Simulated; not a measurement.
System: Fe₆Ge₄Os, space group R-3m (No. 166), 11 atoms in the cell, a structure borrowed from another compound.

```
Ge Os Fe
1.0
     5.07143    0.00000    0.00000
    -2.53571    4.39199    0.00000
     0.00000   -2.92799    6.58766
Ge Os Fe
4 1 6
Direct
  0.33300 0.66600 0.99900
  0.66700 0.33400 0.00100
  0.12600 0.25200 0.37800
  0.87400 0.74800 0.62200
  0.00000 0.00000 0.00000
  0.60300 0.70600 0.30900
  0.60300 0.20600 0.30900
  0.10300 0.70600 0.30900
  0.39700 0.29400 0.69100
  0.89700 0.29400 0.69100
  0.39700 0.79400 0.69100
```

Method: DFT with r2SCAN, PAW plane waves, no spin polarisation, 7×7×7 k mesh, 500 eV cutoff, Fermi-Dirac smearing of 0.1 eV.

Predict the main features of the density of states.

It is a metal. The density of states at the Fermi level is about 21 per eV and cell (mean within 0.25 eV), or 1.9 per atom. By projected weight, the states within 0.3 eV of the Fermi level are Fe 3d (90 %). Over the range shown, the centre of the Fe 3d weight lies 1.1 eV below the Fermi level, and about 70 % of the shell is filled. The tallest peak in the window is at −0.4 eV; by projected weight it is Fe 3d almost alone.

The run has no spin polarisation, so a magnetic state may lie lower. The structure was built from a prototype or by substitution, so it need not be a known phase. The atoms aren't at rest in this cell (largest force 1.1 eV/Å), so the relaxed material can differ. The cell is at −19 GPa in this functional. Spin-orbit coupling is left out, which matters for Os.

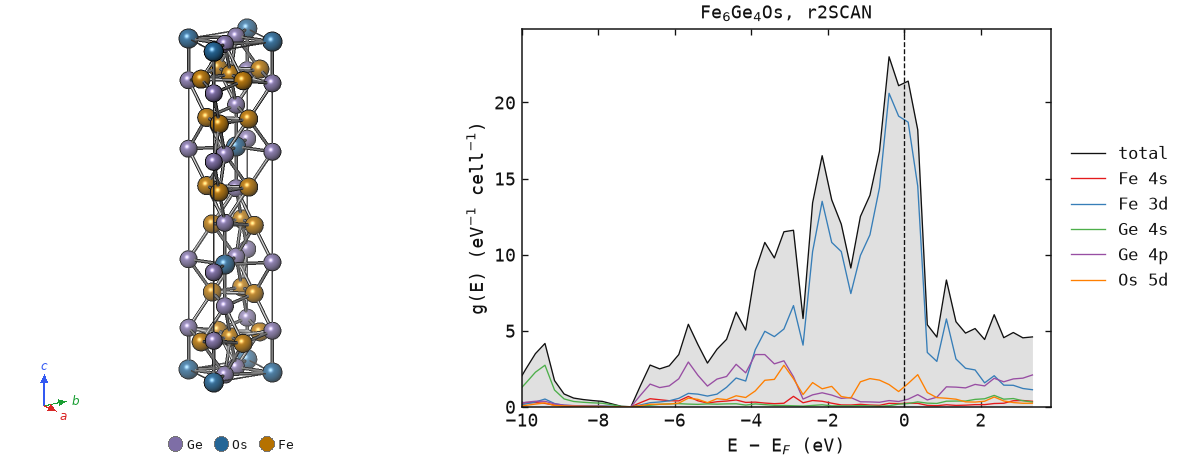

Density of states, beside the structure. Energies are counted from the Fermi level. The partial curves are projected on Löwdin-orthogonalised atomic shells.

Run time: the run behind this (11 atoms in its input) took 2.1 min of wall time on one thread (processor not recorded). The program was a development build.
